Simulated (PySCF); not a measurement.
## Run report: C2H3NO (charge +1), single-point calculation

System: C2H3NO (Nitrosoethylene), charge +1, multiplicity 2.
Method: B2PLYP/def2-SVPD, UKS (PySCF 2.14.0).

The geometry is that of the parent species in another charge or spin state. The geometry comes from this level: GFN2-xTB.

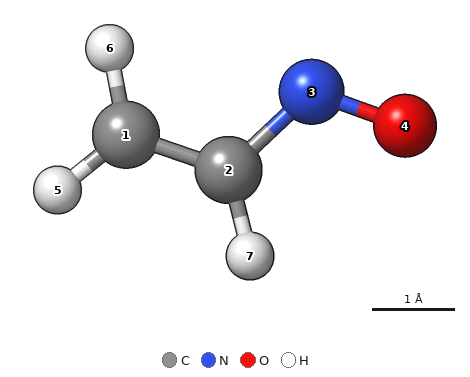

**Figure 1.** The input geometry (ball-and-stick view, seen on its broad side; atoms are numbered from 1 in the order of the input).

## The input (run.py)
```python
from pyscf import gto, dft, mp

mol = gto.Mole()
mol.atom = 'input.xyz'
mol.max_memory = 1860
mol.verbose = 3
mol.charge = 1
mol.basis = 'def2-svpd'
mol.spin = 1
mol.build()

mf = dft.UKS(mol)
mf.xc = '0.53*HF + 0.47*B88, 0.73*LYP'
mf.grids.level = 5
mf.conv_tol = 1e-10
mf.kernel()
if not mf.converged:
    mf = mf.newton().run(mf.mo_coeff, mf.mo_occ)

pt = mp.MP2(mf, frozen=4).run()
etot = mf.e_tot + 0.27 * pt.e_corr
print('PT2 part  %.8f' % (0.27 * pt.e_corr))
print(f'total energy: {etot:.8f} hartree')
```

## File input.xyz
```
7

C      0.081500     0.995430    -0.388800
C     -0.094490    -0.113520     0.329820
N      0.130530    -1.337440    -0.299060
O     -0.034450    -2.342590     0.377050
H     -0.070210     1.977120     0.025920
H      0.388770     0.927080    -1.419090
H     -0.401660    -0.106080     1.374160
```

Run on 1 thread of Arm Neoverse V2, 24 GiB of memory available, shared host.

Launch command:
```bash
OMP_NUM_THREADS=1 python run.py
```

## The program's output
```
WARN: HOMO -0.238301290983865 >= LUMO -0.238301290983864

converged SCF energy = -206.999069343344  <S^2> = 0.87733544  2S+1 = 2.1235211
E(UMP2) = -207.759531188081  E_corr = -0.760461844736798
E(SCS-UMP2) = -207.734307893111  E_corr = -0.735238549767424
PT2 part  -0.20532470
total energy: -207.20439404 hartree
```

## Summary

```tsv
quantity	value
outcome	converged
total energy	−207.204394 hartree
SCF energy	−206.999069 hartree
basis functions	107
⟨S²⟩	0.877
wall time	86 s
peak memory	0.57 GiB
```

## Notes

Further notes kept with the run: dipole of an ion depends on the origin; spin contamination. ⟨S²⟩ is 0.88 against 0.75 for a pure state: the solution is spin-contaminated.
